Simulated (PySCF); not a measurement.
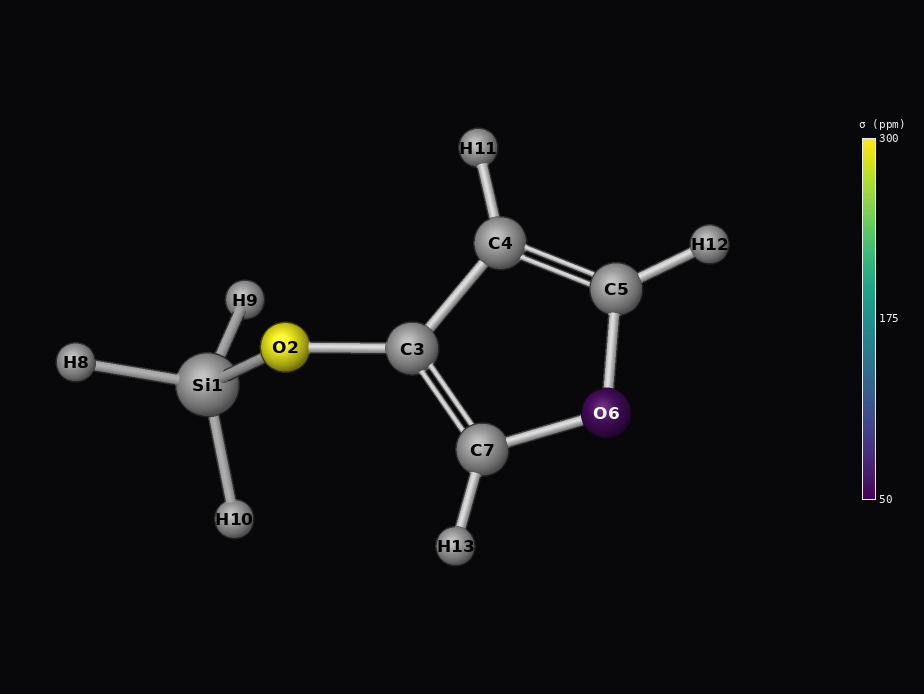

Atoms are coloured by their isotropic NMR shieldings (O only, the others grey). Geometry: an image of a reaction path computed with GFN2-xTB, not a minimum. Method: GIAO PBE0/pcSseg-1 NMR shielding, non-relativistic, gas phase (PySCF 2.14.0).

List the isotropic NMR shieldings of the O atoms.

| atom | σ (ppm) |
| --- | --- |
| O2 | 291.4 |
| O6 | 57.6 |

The PBE0/pcSseg-1 NMR shielding run behind this (13 atoms in its input) took 28 s of wall time on one thread of Arm Neoverse N1, with a peak memory of 0.8 GiB. The host was shared, so the time is rough.
